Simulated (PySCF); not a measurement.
# C2H10BNSi: what the fields show

Input file:

```
{"job": {"kind": "uv", "xc": "wB97X-D", "basis": "def2-SVPD", "nstates": 8, "ntriplets": 3}, "charge": 0, "multiplicity": 1}
B     -2.435042     0.078979    -0.111839
N     -0.786119     0.377681    -0.098947
Si     0.266786    -1.030137    -0.394268
C      2.044681    -0.393986    -0.435407
C      2.447499     0.854546    -0.244856
H     -2.943148     1.128262     0.140246
H     -2.622083    -0.744846     0.726164
H     -2.683217    -0.309605    -1.208871
H     -0.634328     0.801036     0.809325
H     -0.677953     1.107418    -0.793945
H     -0.104260    -1.581936    -1.694552
H      0.075713    -1.937831     0.735417
H      2.803002    -1.140874    -0.633381
H      3.487272     1.140861    -0.282016
H      1.756783     1.658423    -0.040636
```

Run with:

```sh
OMP_NUM_THREADS=1 python probes_run.py task.json out
```

Geometry: GFN2-xTB.

Level of theory: wB97X-D/def2-SVPD, SCF density, gas phase (PySCF).

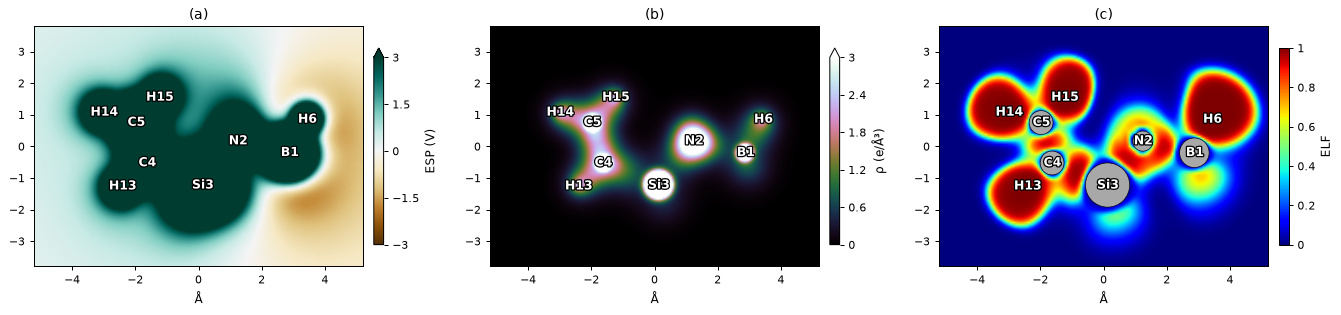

Figure 1. (a) electrostatic potential; (b) electron density; (c) electron localisation function on the plane of atoms C5, C4 and H13. Grey discs cover the atomic cores in the ELF map.

> Describe what can be read from this map.

- Atoms in the plane: B, N, Si, C and H.
- C–C (1.33 Å): ρ is about 2.3 e/Å³ halfway; the ELF peaks at about 0.95 between the atoms; a short, multiple covalent bond.
- B–N (1.68 Å): ρ at the midpoint is about 1.1 e/Å³; the ELF peaks at about 0.95 between the atoms; a shared but strongly polarised pair.
- Si–N (1.78 Å): ρ is about 1 e/Å³ halfway; the ELF peaks at about 0.95 between the atoms; a shared but strongly polarised pair.
- C–Si (1.89 Å): ρ at the midpoint is about 0.96 e/Å³; the ELF peaks at about 1 between the atoms (a covalent bond).
- C–H (1.08 Å): the density is about 2 e/Å³ at the midpoint; the ELF climbs to about 1 towards the hydrogen, as it does in any bond to H: an ordinary covalent bond to hydrogen.
- In this plane, outside the dense part of the molecule, the potential is most negative (−1.7 V) near H7, which lies off the plane.

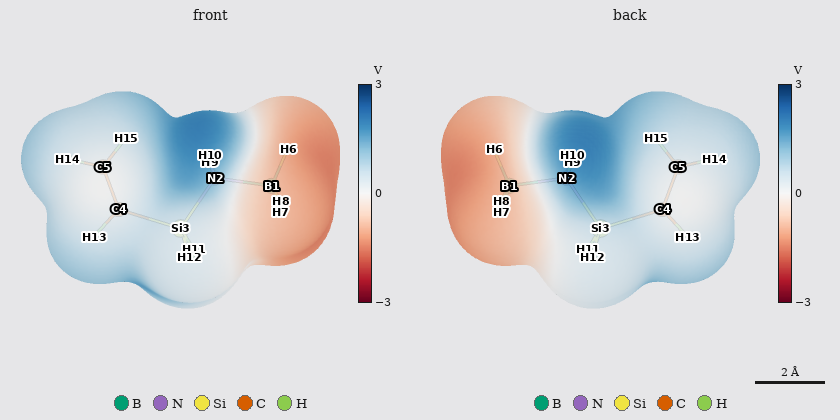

Figure 2. The electrostatic potential painted on the density surface at 0.001 e/bohr³, seen from the front and from behind; the colour scale runs from red (negative) to blue (positive).

> Which sites attract a positive test charge, and which a negative one?

A positive charge is drawn to the negative regions and a negative charge to the positive ones. The most negative region (about −1.5 V) lies over H6, the most positive (about +2.0 V) over H9 and H10.

Run time: the TDDFT wB97X-D/def2-SVPD run behind this (15 atoms in its input) needed 98 s on one thread of Intel Xeon at 2.5 GHz, with a peak memory of 0.76 GiB. The host was shared with other jobs, which can slow a run.
